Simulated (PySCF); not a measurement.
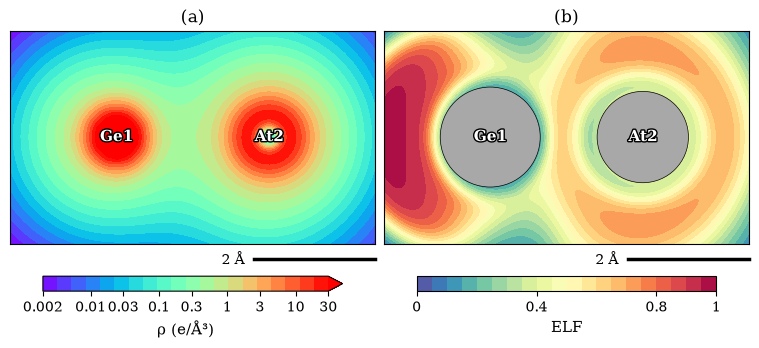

Figure. GeAt (charge +1). (a) electron density; (b) ELF on a plane that holds the molecular axis. Grey discs cover the atomic cores in the ELF map.

Core potentials replace the inner electrons of At.

Method: PySCF 2.14.0, PBE0/cc-pVDZ(-PP), non-relativistic Hamiltonian with scalar-relativistic core potentials where named, at a bond length of 2.506 Å.

### Read the bonding off the picture.

Atoms in the plane: Ge and At.
Ge–At (2.51 Å): ρ at the midpoint is about 0.6 e/Å³; the ELF reaches about 0.60 near the midpoint.
